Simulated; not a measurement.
# (GaAs)1(ZnS)3 [001] superlattice, started as zinc blende: phonon inputs changed

Aim: a phonon run on (GaAs)1(ZnS)3 [001] superlattice, started as zinc blende at the usual settings, then tests of other inputs against it.

Main program and level: unnamed code; DFT PBEsol, scalar-relativistic, plane waves, PAW.

The structure was built from a prototype and need not be the compound's stable phase.

### Step 1. Starting point

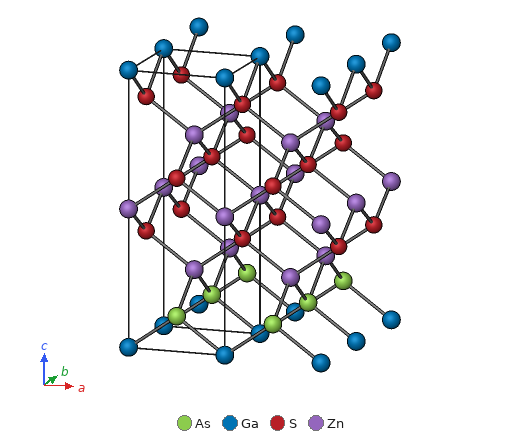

The cell as given, slightly off an axis (arsenic green, gallium blue, sulfur red, zinc purple). 2×2×1 cells are drawn. Some periodic images of atoms are drawn too.

### Step 2. Zone-centre response

The cell comes from relaxations at this level that are not shown. The zone centre is the only wavevector solved here; it holds the modes that light can see, as far as symmetry allows. No field response is asked.

The input, input.yaml:

```yaml
crystal:
  lattice:
    - [2.7357696653, 2.7357696653, 0.0]
    - [-2.7454189617, 2.7454189617, 0.0]
    - [0.0, 0.0, 10.7445663173]
  atoms:
    - { symbol: As, position: [0.5, 1.0, 0.1270448096] }
    - { symbol: Ga, position: [0.0, 0.0, 0.0007663727] }
    - { symbol: S, position: [0.0, 0.5, 0.3822142802] }
    - { symbol: S, position: [0.5, 1.0, 0.6247518243] }
    - { symbol: S, position: [0.0, 0.5, 0.8665108656] }
    - { symbol: Zn, position: [0.5, 0.5, 0.256430391] }
    - { symbol: Zn, position: [0.0, 0.0, 0.4999124177] }
    - { symbol: Zn, position: [0.5, 0.5, 0.7423690391] }
kpoints:
  mp_grid: { grid: [8, 8, 4] }
hamiltonian:
  xc: pbesol
scf:
  occupations: { method: fixed }
output:
  eigenvalues: true
phonons:
  method: dfpt
```

Command:

```bash
> dft run input.yaml --threads 8 --pin off --max-ram 14336MiB --backend cpu --events-out ev --progress --plain --runs-dir out
```

Numbers of over 12 decimals in the logs are rounded to 6 here.

What it wrote:

```text
zone centre: on kpoints.mp_grid the ground state, and the responses unless they are solved on pairs of k-points, stand on 102 of the mesh's 256 k-points, reduced under 2 symmetry operations, with k and −k counted as one. Each operation leaves every solved displacement unchanged or reverses it
Engine: dft, x86_64-unknown-linux-gnu
Pseudopotentials: kind: paw
Pseudopotential: As, paw, valence charge 15, recommended cutoff 420 eV (normal), As.paw
Pseudopotential: Ga, paw, valence charge 13, recommended cutoff 420 eV (normal), Ga.paw
Pseudopotential: S, paw, valence charge 6, recommended cutoff 420 eV (normal), S.paw
Pseudopotential: Zn, paw, valence charge 12, recommended cutoff 420 eV (normal), Zn.paw
Functional definition: PBEsol
  exchange = pbesol_x
  correlation = pbesol_c
Crystal: 8 atoms, lattice volume = 161.401 Å³
Basis set: ecut = 420 eV, 3155 PW (Γ), exchange–correlation on 54×54×144 points (8 copies of the dense FFT grid, shifted against one another)
Bands: 50, of which v1, the nominal top of the filled ones, is band 41 counted from 1 (40 counted from 0)
Symmetry: 4 space group operations
k-points: 102 of 256 (irreducible under 2 space group operations, time reversal used)
Non-local potential: As, projectors of the file, l = 0: 2, l = 1: 2, l = 2: 3, l = 3: 1
Non-local potential: Ga, projectors of the file, l = 0: 2, l = 1: 2, l = 2: 3, l = 3: 1
Non-local potential: S, projectors of the file, l = 0: 2, l = 1: 2, l = 2: 2
Non-local potential: Zn, projectors of the file, l = 0: 2, l = 1: 2, l = 2: 3, l = 3: 1
PAW form: soft (Blöchl's): semilocal exchange-correlation on the pseudo side does not see the compensation charge
PAW frozen core: As, regenerated for the run's functional, and the local potential with it (the file was generated under x = pbe(κ = 0.804, μ = 0.219515), c = pbe(β = 0.066725))
PAW frozen core: Ga, regenerated for the run's functional, and the local potential with it (the file was generated under x = pbe(κ = 0.804, μ = 0.219515), c = pbe(β = 0.066725))
PAW frozen core: S, regenerated for the run's functional, and the local potential with it (the file was generated under x = pbe(κ = 0.804, μ = 0.219515), c = pbe(β = 0.066725))
PAW frozen core: Zn, regenerated for the run's functional, and the local potential with it (the file was generated under x = pbe(κ = 0.804, μ = 0.219515), c = pbe(β = 0.066725))
PAW one-centre angular grid: As, 590 points (default); XC on 64 Gauss nodes
PAW one-centre angular grid: Ga, 590 points (default); XC on 64 Gauss nodes
PAW one-centre angular grid: S, 110 points (default); XC on 64 Gauss nodes
PAW one-centre angular grid: Zn, 590 points (default); XC on 64 Gauss nodes
Initial density: superposition of atomic densities (neutral atoms: chi_scale 0, normalization atom), corrected by the library's trained network
Initial wavefunctions: pseudopotential atomic-orbital guess
Functional: x = pbesol(κ = 0.804, μ = 0.123457), c = pbesol(β = 0.046)
SCF iter   1: F=—  HF=-21058.695090 eV  |F-HF|=—  |Δ(HF+E_count)|=         —  Δρ=5.05e-3  dr2=5.66e-2  ethr=1.77e-3  ⟨swp⟩=4.8  Hψ=18051  notcnv=0  defer=592
preconditioner: auto → Resta (q_TF=auto, 2.437 Å⁻¹)  ε∞=5.6  [insulator: Δε(μ)=0.547 eV  Ē_g=11.546 eV  n_scr=48 (ndim 8)  ℏωp=24.8 eV  f_vac=0.034  ε∞_Penn≈5.6]
SCF iter   2: F=—  HF=-21058.678491 eV  |F-HF|=—  |Δ(HF+E_count)|=   1.66e-2  Δρ=1.85e-3  dr2=1.04e-2  ethr=6.91e-5  ⟨swp⟩=2.5  Hψ=9033  notcnv=0  defer=714
SCF iter   3: F=—  HF=-21058.676539 eV  |F-HF|=—  |Δ(HF+E_count)|=   1.95e-3  Δρ=1.41e-3  dr2=2.33e-3  ethr=1.27e-5  ⟨swp⟩=2.2  Hψ=8022  notcnv=0  defer=714
SCF iter   4: F=—  HF=-21058.675679 eV  |F-HF|=—  |Δ(HF+E_count)|=   8.60e-4  Δρ=4.13e-4  dr2=3.49e-4  ethr=2.84e-6  ⟨swp⟩=2.0  Hψ=7744  notcnv=0  defer=714
SCF iter   5: F=—  HF=-21058.675732 eV  |F-HF|=—  |Δ(HF+E_count)|=   5.32e-5  Δρ=1.11e-4  dr2=2.52e-5  ethr=4.26e-7  ⟨swp⟩=2.0  Hψ=8408  notcnv=0  defer=430
SCF iter   6: F=—  HF=-21058.675754 eV  |F-HF|=—  |Δ(HF+E_count)|=   2.20e-5  Δρ=1.12e-4  dr2=1.20e-5  ethr=3.08e-8  ⟨swp⟩=2.0  Hψ=8968  notcnv=0  defer=323
SCF iter   7: F=—  HF=-21058.675747 eV  |F-HF|=—  |Δ(HF+E_count)|=   6.52e-6  Δρ=2.56e-5  dr2=8.34e-7  ethr=1.46e-8  ⟨swp⟩=2.0  Hψ=8968  notcnv=0  defer=318
SCF iter   8: F=—  HF=-21058.675748 eV  |F-HF|=—  |Δ(HF+E_count)|=   6.75e-7  Δρ=1.61e-5  dr2=2.70e-7  ethr=1.02e-9  ⟨swp⟩=2.0  Hψ=8974  notcnv=0  defer=316
SCF iter   9: F=—  HF=-21058.675748 eV  |F-HF|=—  |Δ(HF+E_count)|=   1.91e-8  Δρ=4.50e-6  dr2=2.82e-8  ethr=3.29e-10  ⟨swp⟩=2.0  Hψ=8968  notcnv=0  defer=316
SCF iter  10: F=—  HF=-21058.675748 eV  |F-HF|=—  |Δ(HF+E_count)|=   4.42e-8  Δρ=1.85e-6  dr2=5.71e-9  ethr=3.44e-11  ⟨swp⟩=2.0  Hψ=8968  notcnv=0  defer=316
SCF iter  11: F=—  HF=-21058.675748 eV  |F-HF|=—  |Δ(HF+E_count)|=  2.84e-10  Δρ=6.38e-7  dr2=8.18e-10  ethr=6.96e-12  ⟨swp⟩=2.0  Hψ=8968  notcnv=0  defer=316
SCF iter  12: F=—  HF=-21058.675748 eV  |F-HF|=—  |Δ(HF+E_count)|=  3.64e-10  Δρ=4.13e-7  dr2=2.34e-10  ethr=1.00e-12  ⟨swp⟩=2.0  Hψ=8968  notcnv=0  defer=316
SCF iter  13: F=—  HF=-21058.675748 eV  |F-HF|=—  |Δ(HF+E_count)|=  1.09e-10  Δρ=2.55e-7  dr2=9.36e-11  ethr=1.00e-12  ⟨swp⟩=13.2  Hψ=31874  notcnv=0
SCF iter  14: F=-21058.675748 eV  HF=-21058.675748 eV  |F-HF|=3.64e-12  |Δ(HF+E_count)|=    0.00e0  Δρ=1.35e-7  dr2=2.68e-11  ethr=1.00e-12  ⟨swp⟩=5.5  Hψ=22366  notcnv=0
SCF 1 converged in 14 iterations: F = -21058.675748 eV  dr2 = 2.68e-11
  greatest PAW one-centre occupation: 0.999 electrons in one spin orbital (limit 2), on the As atom at site 0 (counted from 0), in its partial waves of l = 2
DFPT response loops at Γ: preconditioner auto → Resta (q_TF=auto, 2.437 Å⁻¹)  ε∞=11.3 (no band partly filled); β = 1.00, the filter's whole step (`scf.mixing.beta` (0.50) is not read by the response loops at its default; to damp them type it under 1.00, their step now; it binds the ground state too); Broyden in place of MSR1
SCF converged after 14 iterations
Free energy (F): -21058.675748 eV
Harris-Foulkes:  -21058.675748 eV  (|F-HF|=3.64e-12)
Internal energy: -21058.675748 eV  (E = F + TS)
E sigma→0 (E₀):  -21058.675748 eV
Fermi energy:    7.457758 eV
--- Per-component energies (eV) ---
  E_band       = -301.726165
  E_kinetic    = 934.448853
  E_local      = -10559.444191  (includes V_loc(G=0)·N_el)
  E_nonlocal   = 1688.860695
  E_hartree    = 4787.515034
  E_xc         = -843.280211
  E_vxc        = -557.947365  (∫ρ·V_xc dr)
  E_paw        = -10867.349640  (= ΣΔE_a)
  E_vpaw       = -1382.673236  (= ΣTr[D̂ρ^β])
  E_aug_tail   = -0.001190  (compensation charges beyond the density's cutoff)
  E_ewald      = -6203.832416
  E_core_change = 4.407319  (= ΣΔE_core)
  E_smearing   = -0.000000  (= −TS)
  E_closure    = 0.000000  (closes the sum)
  Σ components = -21058.675748   (vs F -21058.675748, Δ=0.00e0)
--- Band table (eV; the first three rows and the last of 102) ---
  k-point 0: bands = [... 37 lower, 5.3131, 6.4171, 6.6288, 7.2129, 7.9243, 9.0444, 9.4212, 10.0223, ... 5 higher]
  k-point 1: bands = [... 37 lower, 5.4949, 5.9587, 6.5429, 7.1629, 8.3214, 9.1008, 9.4228, 9.8714, ... 5 higher]
  k-point 2: bands = [... 37 lower, 5.4815, 5.6707, 6.4349, 7.1106, 8.6764, 9.1243, 9.5505, 9.8579, ... 5 higher]
  k-point 101: bands = [... 37 lower, 3.7589, 3.8017, 4.5737, 4.6948, 9.5988, 9.7810, 10.1518, 10.3365, ... 5 higher]
--- Phonons (Γ-DFPT): 16 representative perturbations + reference, on 102 of 256 k-points (Σ response iterations 55) ---
  k mesh reduced under 2 symmetry operations, with k and −k counted as one. Each operation leaves every solved displacement unchanged or reverses it
  ASR residual: 1.509e-4 → 0.000e0 eV/Å²; symmetrization residual: 4.253e-6 eV/Å²
  ASR residual per site (eV/Å²): 4.79e-5 5.77e-5 1.33e-4 3.28e-5 7.28e-5 1.50e-4 8.01e-5 1.51e-4
  Γ frequencies (cm⁻¹): 0.00 0.00 0.00 63.54 68.44 72.34 76.15 84.12 86.66 128.60 144.56 207.97 232.72 256.46 259.54 261.45 272.18 276.28 287.54 297.28 300.91 314.63 314.83 327.83
  non-analytic LO–TO correction: not included (Born effective charges unavailable; polar crystals: no LO–TO splitting at Γ)
```

The job ended after 2.3 min (8 threads of Intel Xeon Platinum 8375C at 2.90GHz (Ice Lake), shared host; peak memory 3.2 GiB).

In the SCF lines HF is the Harris–Foulkes energy and dr2 the Hartree energy of the density residual, in eV; the loop may stop once dr2 is under the threshold and the program's other checks hold. Hψ counts applications of the Hamiltonian.

This step gave:

```
gap on the k-mesh                                       : 0.4666 eV
volume per atom                                         : 20.18 Å³
sum-rule residual before enforcement                    : 1.51e-4 eV/Å²
point group                                             : mm2
highest optical mode at the zone centre (no LO-TO term) : 327.8 cm⁻¹
lowest optical zone-centre mode                         : 63.54 cm⁻¹
```

Without the LO-TO term. Patterns of degenerate modes are one choice out of their space. Modes at Γ, with each element's share of the kinetic energy:

```
mode  frequency (cm⁻¹)  symmetry  As %  Ga %  S %  Zn %
   1               0.0  acoustic    17    16   22    45
   2               0.0  acoustic    17    16   22    45
   3               0.0  acoustic    17    16   22    45
   4              63.5        B2    30     8    9    53
   5              68.4        B1    27    30   10    34
   6              72.3        B2     0    57   17    26
   7              76.2        B1     2     1   19    78
   8              84.1        B1     4     4   15    78
   9              86.7        B2     1     3   20    77
  10             128.6        A1    24    14   12    50
  11             144.6        A1     0     9   23    68
  12             208.0        A1     3    13    1    83
  13             232.7        B2     5    16   69    10
  14             256.5        B1     0     0   72    28
  15             259.5        A1    50    28   13     9
  16             261.4        B2    46     1   11    42
  17             272.2        B1     5     3   73    20
  18             276.3        A1     4     1   72    24
  19             287.5        B1     2     1   81    17
  20             297.3        B2     0     0   73    27
  21             300.9        B1    44    45    9     1
  22             314.6        B2     0     0   80    20
  23             314.8        A1     0     1   86    13
  24             327.8        A1     2    18   72     8
```

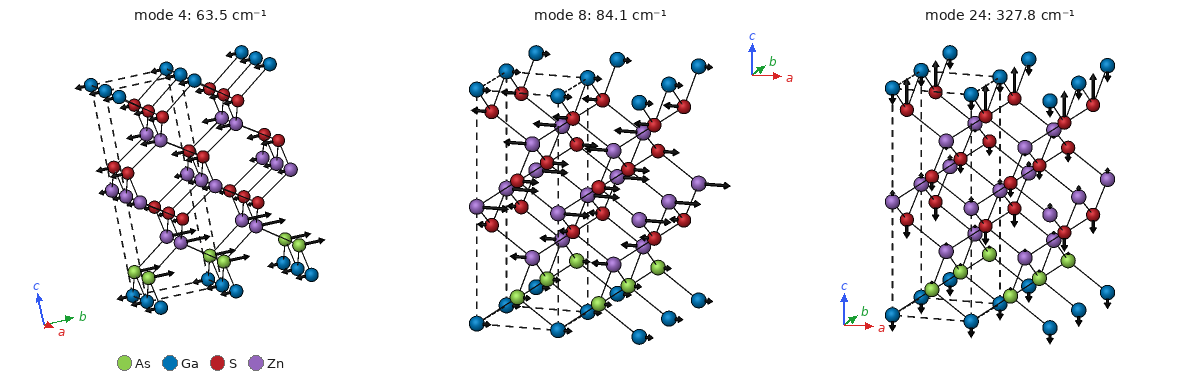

Displacement patterns of modes 4, 8 and 24 at Γ; arrows are exaggerated. 2×2×1 cells are drawn. Some periodic images of atoms are drawn too.

Before it was imposed, the acoustic sum rule was missed by 1.5e-4 eV/Å². Small misses are needed for a sound result but don't prove that mesh and cutoff are converged. The lowest optical mode is real, 63.5 cm⁻¹.

(Part 1 of 2 ends here.)

[Logs are printed without paths, hosts, clocks, repeated set-up lines and the standing remarks that a program may print on its own settings, such as how far it seeks lower states.]

[Hosts, paths, dates, database ids (printed as entryN), source tags and the programs' standing remarks are cut or masked in the printed files.]
